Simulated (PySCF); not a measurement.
**Excited-state calculation of C3H5F3**

C3H5F3 (1,2,3-trifluoropropane), computed with TDDFT PBE0/def2-SVPD, vertical, gas phase, core orbitals frozen in the response (PySCF 2.14.0).

The geometry comes from this level: GFN2-xTB.

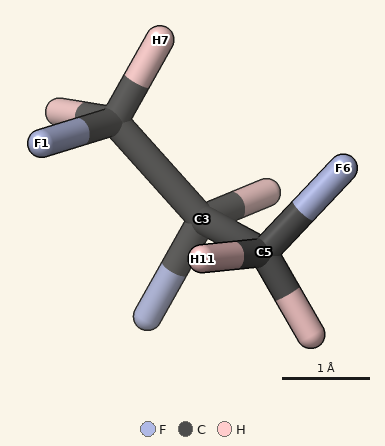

The structure (stick view, seen at a tilt; atoms are numbered from 1 in the order of the input).

### Input
```
{"job": {"kind": "uv", "xc": "PBE0", "basis": "def2-SVPD", "nstates": 6, "ntriplets": 2}, "charge": 0, "multiplicity": 1}
F     -1.172594     1.531226    -0.326393
C     -1.256311     0.166303    -0.276904
C     -0.051919    -0.431160     0.448118
F     -0.135336    -0.166989     1.795256
C      1.280810     0.114420    -0.069455
F      1.548401    -0.447442    -1.288000
H     -1.282857    -0.195588    -1.308959
H     -2.181805    -0.082516     0.250329
H     -0.077953    -1.523709     0.340581
H      2.092459    -0.161620     0.610567
H      1.242530     1.199744    -0.201105
```

The first line tells a small driver script what to run in PySCF; the rest is the geometry in Å.

Hardware: 1 CPU thread, shared host.

Run as:
```bash
OMP_NUM_THREADS=1 python <driver script> task.json out
```

### The program's output
```
coarse grid: 9616 points
cycle   1  E = -416.0037933611  dE =  5.600e-01  |g| = 6.472e-01  |ddm| = 3.816e+00
cycle   2  E = -415.9222163313  dE =  8.158e-02  |g| = 9.723e-01  |ddm| = 1.290e+00
cycle   3  E = -416.0739497653  dE = -1.517e-01  |g| = 4.537e-02  |ddm| = 7.344e-01
cycle   4  E = -416.0742864570  dE = -3.367e-04  |g| = 1.218e-02  |ddm| = 4.847e-02
cycle   5  E = -416.0743033264  dE = -1.687e-05  |g| = 8.133e-03  |ddm| = 1.646e-02
cycle   6  E = -416.0743139321  dE = -1.061e-05  |g| = 8.977e-04  |ddm| = 6.280e-03
cycle   7  E = -416.0743140930  dE = -1.609e-07  |g| = 2.054e-04  |ddm| = 1.173e-03
final grid: 95296 points
cycle   8  E = -416.1302498372  dE = -3.235e-05  |g| = 8.444e-03  |ddm| = 6.348e-02
cycle   9  E = -416.1302378936  dE =  1.194e-05  |g| = 1.200e-02  |ddm| = 1.836e-02
cycle  10  E = -416.1302645428  dE = -2.665e-05  |g| = 9.714e-04  |ddm| = 9.716e-03
cycle  11  E = -416.1302647264  dE = -1.837e-07  |g| = 1.665e-04  |ddm| = 1.034e-03
cycle  12  E = -416.1302647313  dE = -4.869e-09  |g| = 3.961e-05  |ddm| = 2.077e-04
cycle  13  E = -416.1302647315  dE = -1.797e-10  |g| = 2.505e-05  |ddm| = 6.265e-05
```

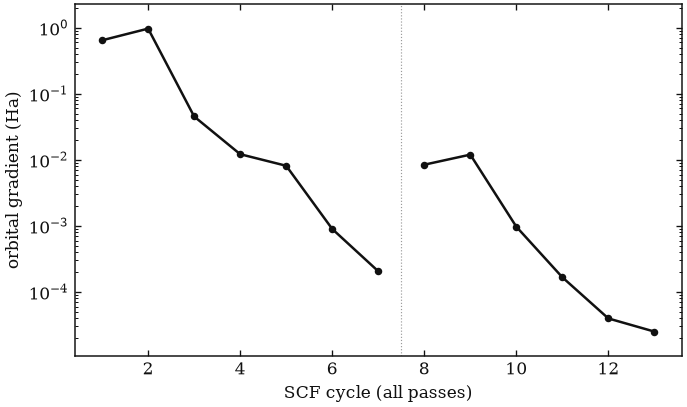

Convergence of the self-consistent field: orbital gradient against the SCF cycle. The dotted line marks the change from a coarse to the final integration grid. The first 7 cycles use a coarse grid, the final grid takes over at cycle 8, and the field converges after 13 cycles in all.

```
converged SCF energy = -416.1302647315

Static polarisability (au): isotropic 40.667, principal 38.825 40.078 43.098

Singlet excitations
state   eV       nm        f      main configurations
  1   8.9415    138.7   0.02384   H->L 0.82, H->L+1 0.14
  2   8.9580    138.4   0.00088   H->L+1 0.72, H->L 0.14
  3   9.1711    135.2   0.00538   H-1->L+1 0.69, H-1->L 0.17
  4   9.3019    133.3   0.01543   H-1->L 0.76, H-1->L+1 0.15
  5   9.5987    129.2   0.00652   H->L+2 0.77
  6   9.6093    129.0   0.01108   H-2->L 0.81

Triplet excitations (Tamm-Dancoff, eV): 8.5093 8.6713
```

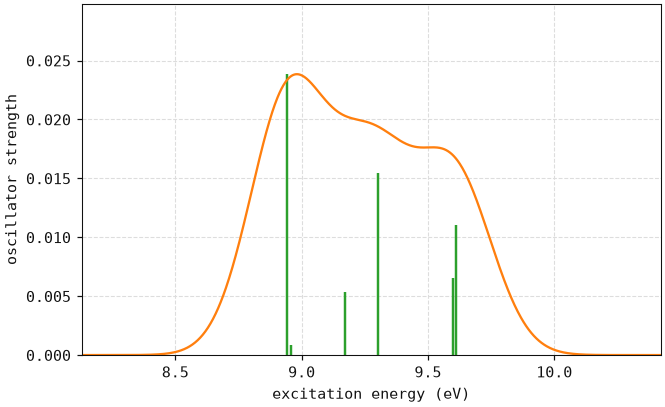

Computed excitations as sticks (degenerate states added up, dark ones marked on the axis), with a Gaussian envelope of 0.35 eV full width at half maximum, scaled to the tallest. Of the 6 states the lowest lies at 8.94 eV (f = 0.024); the strongest line is at 8.94 eV, or 139 nm (f = 0.024).

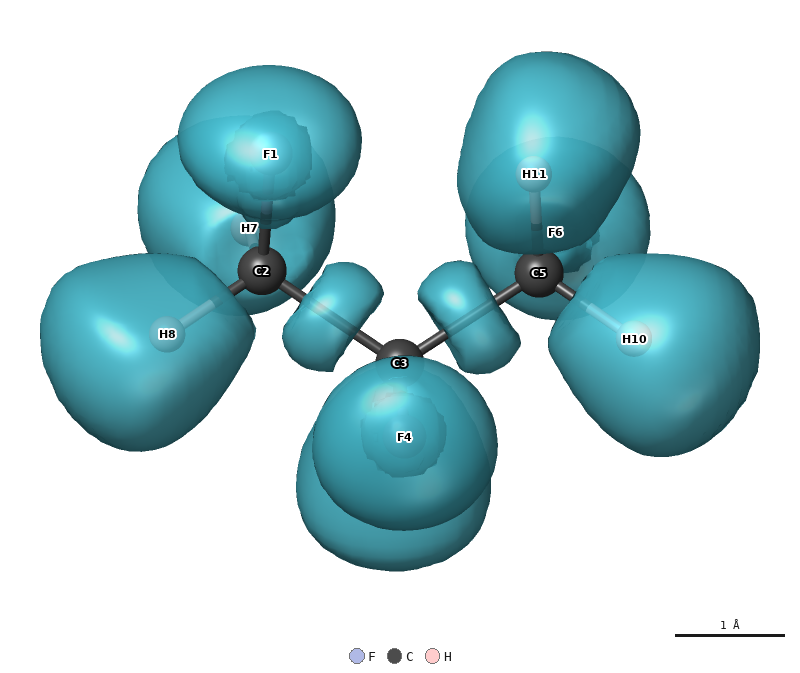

Isosurface of the electron localisation function at 0.75 (cyan), seen at a tilt. Only the valence region is drawn (cores and ρ < 0.01 e/Å³ removed). Values along the shortest contacts: C–C (1.53 Å): the ELF peaks at about 1 between the atoms, which marks a covalent bond.

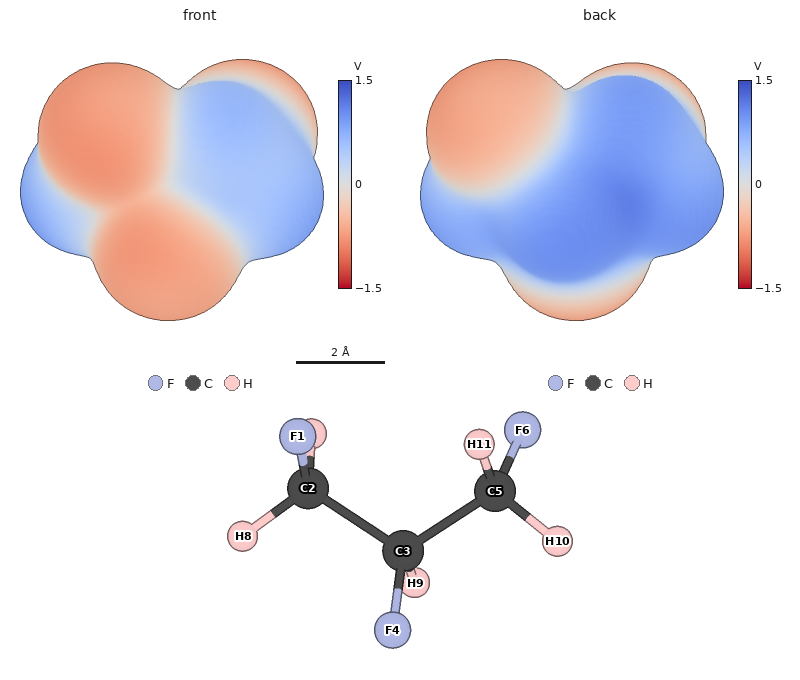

The molecular electrostatic potential painted on the density surface at 0.001 e/bohr³, seen face on and from behind; red is negative and blue positive. The bare structure is drawn below in the same view. A positive charge is drawn to the negative regions and a negative charge to the positive ones. Its dipole moment is 1.35 D.

### Summary

| quantity | value |
| --- | --- |
| outcome | converged |
| total energy | −416.130265 hartree |
| HOMO | −9.56 eV |
| LUMO | 0.67 eV |
| dipole moment | 1.35 D |
| mean polarisability | 40.67 a.u. |
| lowest singlet excitation | 8.94 eV |
| wall time | 19 s |
| peak memory | 0.72 GiB |

Hardware used: one thread of Arm Neoverse V2. The machine was shared with other jobs.
